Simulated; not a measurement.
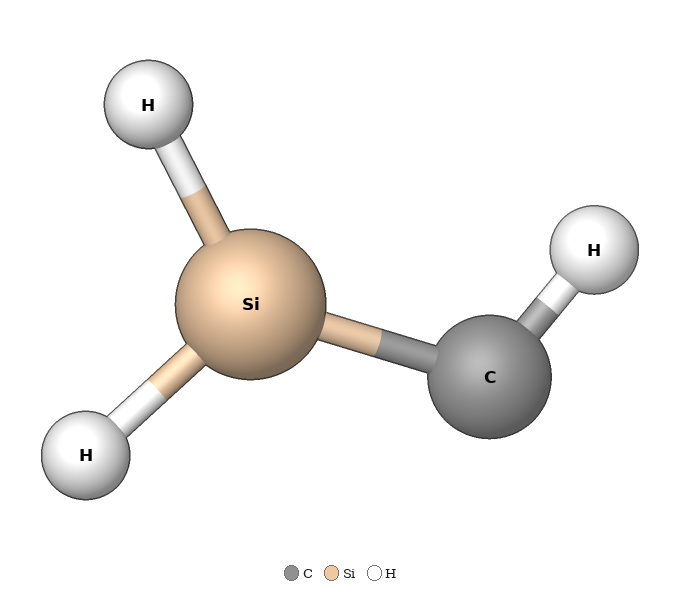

State: charge −1, singlet. The geometry was computed by an optimisation with PBE0-D4/def2-TZVPD. No frequency run is at hand to confirm it as a minimum. Method: RKS PBE0-D4/def2-TZVPPD.

Predict the main results.

The species is CH3Si(-).
- HOMO energy (Kohn–Sham orbital): −0.11 eV

The PBE0-D4/def2-TZVPPD run behind this (5 atoms in its input) took 1.2 s of wall time on 2 threads of Arm Neoverse V1. The host was shared, so the time is rough. The program was a development build.
